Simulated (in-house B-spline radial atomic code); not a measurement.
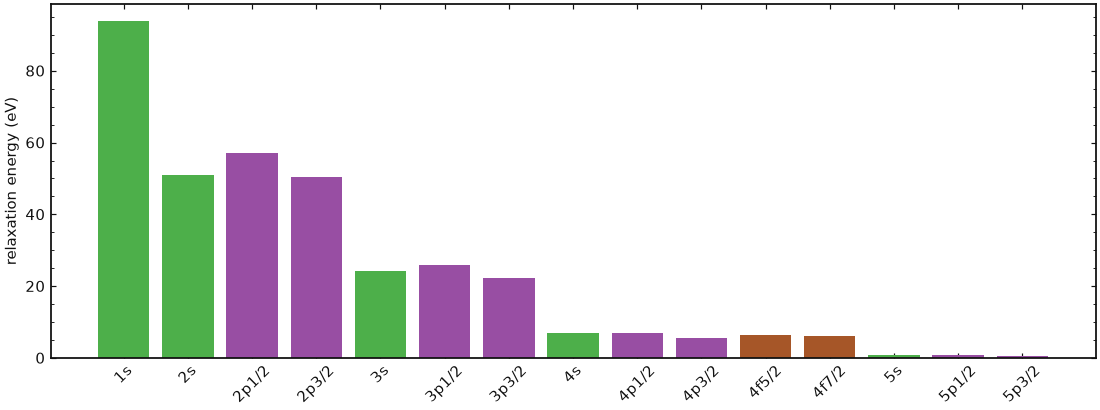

The Am²⁶⁺ ion in the configuration [Xe] 4f14 5d1 (open shells shared over both j by 2j + 1). The calculation used an in-house B-spline radial code at this level: Dirac-Hartree-Fock, average of configuration, Fermi nucleus, basis-set limit. One electron is taken from each of the shells shown in turn, and the ion is relaxed; bars are coloured by l. The plot shows the relaxation energy, Koopmans' value −ε less the difference of self-consistent energies.

Which hole relaxes most, and what are the binding energies?

Among the shells shown the largest bar is that of 1s. 1s: −ε = 126.6 keV, relaxed 126.5 keV, relaxation 93.9 eV; 2s: −ε = 24.68 keV, relaxed 24.63 keV, relaxation 51.1 eV; 2p1/2: −ε = 23.83 keV, relaxed 23.77 keV, relaxation 57.1 eV; 2p3/2: −ε = 19.33 keV, relaxed 19.28 keV, relaxation 50.4 eV; 3s: −ε = 6879 eV, relaxed 6855 eV, relaxation 24.3 eV; 3p1/2: −ε = 6490 eV, relaxed 6465 eV, relaxation 25.9 eV; 3p3/2: −ε = 5433 eV, relaxed 5410 eV, relaxation 22.4 eV; 4s: −ε = 2310 eV, relaxed 2303 eV, relaxation 6.85 eV.

Timing: 16 timed runs behind this took 0.81 to 0.99 s of wall time each (median 0.81 s), on one thread (processor not recorded).
